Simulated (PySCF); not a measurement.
The calculation's input:

```
{"job": {"kind": "nmr", "xc": "PBE0", "basis": "pcSseg-1"}, "charge": 0, "multiplicity": 1}
Si     2.316606     1.332850     0.515946
Si     2.286159    -0.870650     1.182690
O      1.414079    -1.750331     0.144462
Si     0.299382    -2.113186    -0.999787
B     -1.231566    -0.897681    -0.884529
C     -1.340237     0.159360     0.225026
C     -1.858260     1.556858    -0.112790
C     -2.692984     0.663187     0.715152
H      1.674537     1.588389    -0.782217
H      1.627576     2.226296     1.461449
H      3.675778     1.876315     0.406375
H      1.647602    -1.081000     2.492292
H      3.598049    -1.527571     1.207186
H      0.044629    -3.541478    -0.739617
H      1.080636    -2.060183    -2.252272
H     -2.099678    -0.943324    -1.676474
H     -0.575914     0.172138     0.998344
H     -1.349805     2.387846     0.352430
H     -2.159754     1.743816    -1.132242
H     -2.788156     0.864461     1.771658
H     -3.577598     0.230829     0.272284
```

Launched as:

```sh
OMP_NUM_THREADS=1 python probes_run.py task.json out
```

Geometry: GFN2-xTB.

These are results of PySCF 2.14.0, PBE0/pcSseg-1, SCF density, gas phase, non-relativistic, not measurements.

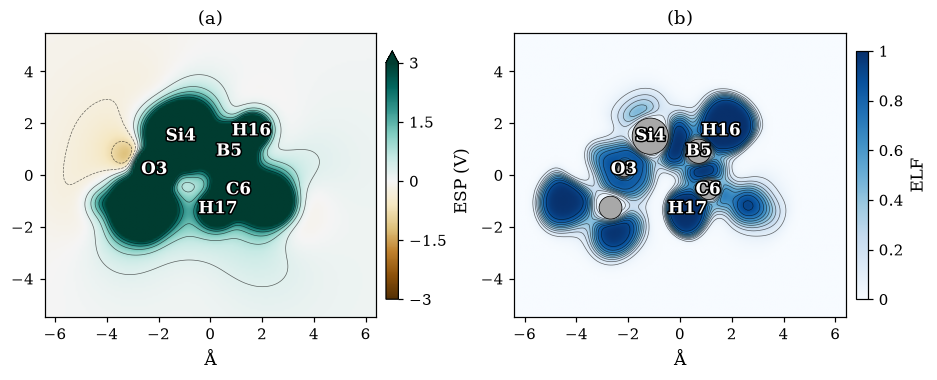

C$_{3}$H$_{13}$BOSi$_{3}$ (SMILES [SiH3][SiH2]O[SiH2]BC1CC1). (a) molecular electrostatic potential; (b) ELF on the plane of atoms C6, B5 and H16. Grey discs cover the atomic cores in the ELF map.

Read the bonding off the picture.

- Atoms in the plane: O, Si, B, C and H.
- C–B (1.54 Å): the ELF peaks at about 0.95 between the atoms; localised, covalent bonding.
- Si–O (1.64 Å): the ELF peaks at about 0.85 between the atoms; a shared but strongly polarised pair.
- Si–B (1.96 Å): the ELF peaks at about 1 between the atoms (a covalent bond).
- C–H (1.09 Å): the ELF climbs to about 1 towards the hydrogen, as it does in any bond to H; an ordinary covalent bond to hydrogen.
- The ELF also peaks beside O3, away from the bonds: lone-pair regions.
- Outside the dense part of the molecule the potential is most negative (−1.2 V) near O3.

Run time: the PBE0/pcSseg-1 NMR shielding run behind this (21 atoms in its input) needed 1.9 min on one thread of Arm Neoverse V1, with a peak memory of 1.1 GiB. The host was shared with other jobs, which can slow a run.
